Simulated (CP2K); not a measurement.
# Inner-shell spectrum of pyrrolidine, part 2 of 2

Where do the core excitations of pyrrolidine lie (N K edge), and which settings decide that?

CP2K 2026.2; core excitations of pyrrolidine by linear-response TDDFT with core-valence separation.

So far. Step 4 (GW2X correction, N K edge): Against PBEh(45%) in aug-cc-pVDZ, the leading line moves by +5.12 eV, to 402.73 eV. Step 5 (Another functional, N K edge): Against PBEh(45%) in aug-cc-pVDZ, the leading line moves by -17.64 eV, to 379.97 eV; the strength of N4's goes from 0.0129 to 0.0016, so the two may not be the same state. The next line of N4 over the strength cut lies 2.87 eV higher, against 1.44.

### Step 6. Another basis, N K edge

Level of this step: core excitations by linear-response TDDFT with core-valence separation, all-electron GAPW, PBEh(45%) (CP2K).

Changed: basis from aug-cc-pVDZ to pc-1.

run.inp

```
&GLOBAL
  PROJECT mol
  RUN_TYPE ENERGY
  PRINT_LEVEL LOW
  PREFERRED_DIAG_LIBRARY SCALAPACK
&END GLOBAL
&FORCE_EVAL
  &DFT
    BASIS_SET_FILE_NAME EMSL_BASIS_SETS
    POTENTIAL_FILE_NAME POTENTIAL
    AUTO_BASIS RI_XAS MEDIUM
    CHARGE 0
    &MGRID
      CUTOFF 300
      REL_CUTOFF 50
      NGRIDS 5
    &END MGRID
    &QS
      METHOD GAPW
    &END QS
    &POISSON
      PERIODIC NONE
      PSOLVER WAVELET
    &END POISSON
    &SCF
      SCF_GUESS ATOMIC
      EPS_SCF 1.0E-07
      MAX_SCF 60
    &END SCF
    &XC
      &XC_FUNCTIONAL
        &HYB_GGA_XC_PBEH
          _BETA 0.45
        &END HYB_GGA_XC_PBEH
      &END XC_FUNCTIONAL
      &HF
        FRACTION 0.45
        &MEMORY
          MAX_MEMORY 6000
        &END MEMORY
      &END HF
    &END XC
    &XAS_TDP
      &DONOR_STATES
        DEFINE_EXCITED BY_INDEX
        ATOM_LIST 4
        STATE_TYPES 1s
        N_SEARCH 5
        LOCALIZE
      &END DONOR_STATES
      TAMM_DANCOFF T
      N_EXCITED 30
      GRID N 150 200
      &KERNEL
        RI_REGION 3
        &XC_FUNCTIONAL
          &HYB_GGA_XC_PBEH
            _BETA 0.45
          &END HYB_GGA_XC_PBEH
        &END XC_FUNCTIONAL
        &EXACT_EXCHANGE
          FRACTION 0.45
        &END EXACT_EXCHANGE
      &END KERNEL
    &END XAS_TDP
    &LOCALIZE
    &END LOCALIZE
  &END DFT
  &SUBSYS
    &CELL
      ABC 12 12 12
      PERIODIC NONE
    &END CELL
    &TOPOLOGY
      &CENTER_COORDINATES
      &END CENTER_COORDINATES
    &END TOPOLOGY
    &COORD
      C    -0.223925   -1.159881    0.128524
      C     1.122523   -0.385573    0.078585
      C     0.704647    1.109069    0.038064
      N    -0.686149    1.159177   -0.451230
      C    -1.308499   -0.049652    0.119225
      H    -0.332030   -1.812694   -0.748155
      H    -0.303175   -1.800671    1.016828
      H     1.692795   -0.652113   -0.821587
      H     1.763459   -0.607275    0.942161
      H     0.723796    1.535418    1.053929
      H     1.355497    1.730393   -0.590323
      H    -0.676797    1.071579   -1.470953
      H    -2.210071   -0.320725   -0.444725
      H    -1.622071    0.182950    1.149656
    &END COORD
    &KIND C
      BASIS_SET pc-1
      POTENTIAL ALL
    &END KIND
    &KIND N
      BASIS_SET pc-1
      POTENTIAL ALL
    &END KIND
    &KIND H
      BASIS_SET pc-1
      POTENTIAL ALL
    &END KIND
  &END SUBSYS
&END FORCE_EVAL
```

On the command line:

```console
$ OMP_NUM_THREADS=2 cp2k.psmp -i run.inp -o run.out
```

Numbers of over 12 decimals in the logs are rounded to 6 here.

Log:

```text
 [... SCF ...]
 Total energy:                                              -212.311625
 [...]
  # Start of calculations for donor state of type 1s for atom   4 of kind N
    The following localized MO(s) have been associated with the donor state(s)
    based on the overlap with the components of a minimal STO basis:
                                             Spin   MO index     overlap(sum)
                                                1          1          0.99858
    The next best overlap for spin 1 is 0.00000 for MO with index    1
    Mulliken population analysis retricted to the associated MO(s) yields:
                                                  Spin  MO index     charge
                                                     1         1      0.999
    Calculations done:
    First singlet XAS excitation energy (eV):                397.607513
  !===========================================================================!
  !     End of TDDFPT driven X-rays absorption spectroscopy calculations      !
  !===========================================================================!
 ENERGY| Total FORCE_EVAL ( QS ) energy [hartree]           -212.311625
```

Wall time 32 s (2 threads of Arm Neoverse V1, shared host); peak memory 1.1 GiB.

Against PBEh(45%) in aug-cc-pVDZ, the leading lines stay where they were; the strength of N4's goes from 0.0129 to 0.0199. The next line of N4 over the strength cut lies 1.80 eV higher, against 1.44.

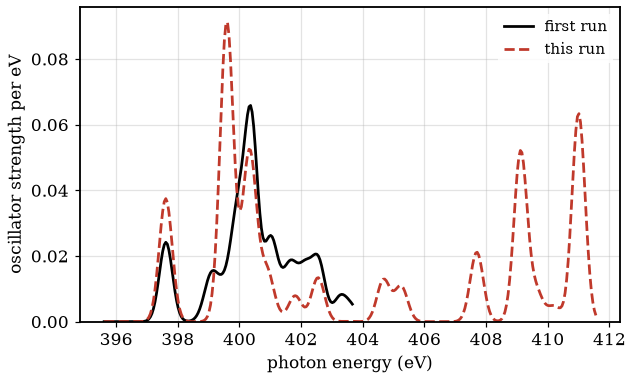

This run beside the first.

### Step 7. Full TDDFT, N K edge

Changed: the Tamm–Dancoff approximation dropped. The orbitals of the earlier run with this functional and basis are copied in, so most of the SCF is skipped.

run.inp

```
&GLOBAL
  PROJECT mol
  RUN_TYPE ENERGY
  PRINT_LEVEL LOW
  PREFERRED_DIAG_LIBRARY SCALAPACK
&END GLOBAL
&FORCE_EVAL
  &DFT
    BASIS_SET_FILE_NAME EMSL_BASIS_SETS
    POTENTIAL_FILE_NAME POTENTIAL
    AUTO_BASIS RI_XAS MEDIUM
    CHARGE 0
    &MGRID
      CUTOFF 300
      REL_CUTOFF 50
      NGRIDS 5
    &END MGRID
    &QS
      METHOD GAPW
    &END QS
    &POISSON
      PERIODIC NONE
      PSOLVER WAVELET
    &END POISSON
    &SCF
      SCF_GUESS RESTART
      EPS_SCF 1.0E-07
      MAX_SCF 60
    &END SCF
    &XC
      &XC_FUNCTIONAL
        &HYB_GGA_XC_PBEH
          _BETA 0.45
        &END HYB_GGA_XC_PBEH
      &END XC_FUNCTIONAL
      &HF
        FRACTION 0.45
        &MEMORY
          MAX_MEMORY 6000
        &END MEMORY
      &END HF
    &END XC
    &XAS_TDP
      &DONOR_STATES
        DEFINE_EXCITED BY_INDEX
        ATOM_LIST 4
        STATE_TYPES 1s
        N_SEARCH 5
        LOCALIZE
      &END DONOR_STATES
      TAMM_DANCOFF F
      N_EXCITED 30
      GRID N 150 200
      &KERNEL
        RI_REGION 3
        &XC_FUNCTIONAL
          &HYB_GGA_XC_PBEH
            _BETA 0.45
          &END HYB_GGA_XC_PBEH
        &END XC_FUNCTIONAL
        &EXACT_EXCHANGE
          FRACTION 0.45
        &END EXACT_EXCHANGE
      &END KERNEL
    &END XAS_TDP
    &LOCALIZE
    &END LOCALIZE
  &END DFT
  &SUBSYS
    &CELL
      ABC 12 12 12
      PERIODIC NONE
    &END CELL
    &TOPOLOGY
      &CENTER_COORDINATES
      &END CENTER_COORDINATES
    &END TOPOLOGY
    &COORD
      C    -0.223925   -1.159881    0.128524
      C     1.122523   -0.385573    0.078585
      C     0.704647    1.109069    0.038064
      N    -0.686149    1.159177   -0.451230
      C    -1.308499   -0.049652    0.119225
      H    -0.332030   -1.812694   -0.748155
      H    -0.303175   -1.800671    1.016828
      H     1.692795   -0.652113   -0.821587
      H     1.763459   -0.607275    0.942161
      H     0.723796    1.535418    1.053929
      H     1.355497    1.730393   -0.590323
      H    -0.676797    1.071579   -1.470953
      H    -2.210071   -0.320725   -0.444725
      H    -1.622071    0.182950    1.149656
    &END COORD
    &KIND C
      BASIS_SET aug-cc-pVDZ
      POTENTIAL ALL
    &END KIND
    &KIND N
      BASIS_SET aug-cc-pVDZ
      POTENTIAL ALL
    &END KIND
    &KIND H
      BASIS_SET aug-cc-pVDZ
      POTENTIAL ALL
    &END KIND
  &END SUBSYS
&END FORCE_EVAL
```

Log:

```text
 [... SCF ...]
 Total energy:                                              -212.387141
 [...]
  # Start of calculations for donor state of type 1s for atom   4 of kind N
    The following localized MO(s) have been associated with the donor state(s)
    based on the overlap with the components of a minimal STO basis:
                                             Spin   MO index     overlap(sum)
                                                1          1          0.99496
    The next best overlap for spin 1 is 0.00000 for MO with index    1
    Mulliken population analysis retricted to the associated MO(s) yields:
                                                  Spin  MO index     charge
                                                     1         1      0.995
    Calculations done:
    First singlet XAS excitation energy (eV):                397.613699
  !===========================================================================!
  !     End of TDDFPT driven X-rays absorption spectroscopy calculations      !
  !===========================================================================!
 ENERGY| Total FORCE_EVAL ( QS ) energy [hartree]           -212.387141
```

Elapsed: 24 s, on 2 threads; peak memory 1.9 GiB.

Against PBEh(45%) in aug-cc-pVDZ, the leading lines stay where they were.

### Step 8. The N K edge level by level

| level | exact exchange (%) | N4 (eV) |
| --- | --- | --- |
| PBE | 0 | 379.97 |
| PBEh(45%) | 45 | 397.61 |
| PBEh(45%) + GW2X | 45 | 402.73 |

Leading lines.

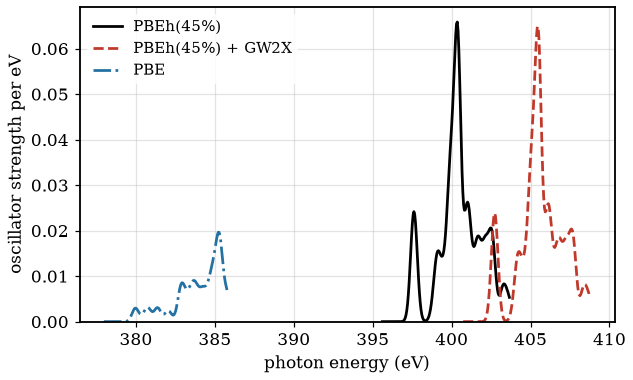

The spectrum at each level.

### Step 9. What came out

* N 1s ionisation energy, PBEh(45%) + GW2X: N4 405.06 eV
* N K edge, leading lines, PBEh(45%) + GW2X: N4 402.73 eV

At the N K edge the leading line of N4 moves from 380.0 eV (PBE) to 397.6 eV (PBEh(45%)); with GW2X it lies at 402.7 eV (PBEh(45%)). Lines are vertical, at one geometry, with no vibrational structure. GW2X ionisation energies and lines can be off by 1 to 2 eV either way, and a good line position may hide errors that cancel. These values hold no scalar relativity, about 0.2 eV for N 1s. Rydberg lines, and the discretised continuum above threshold, depend on the basis and the box.

[Banner, clock and machine lines of the logs are left out without a mark of their own.]

[Logs are printed without paths, hosts, clocks, repeated set-up lines and the standing remarks that a program may print on its own settings, such as how far it seeks lower states.]

[Hosts, paths, dates, database ids (printed as entryN), source tags and the programs' standing remarks are cut or masked in the printed files.]
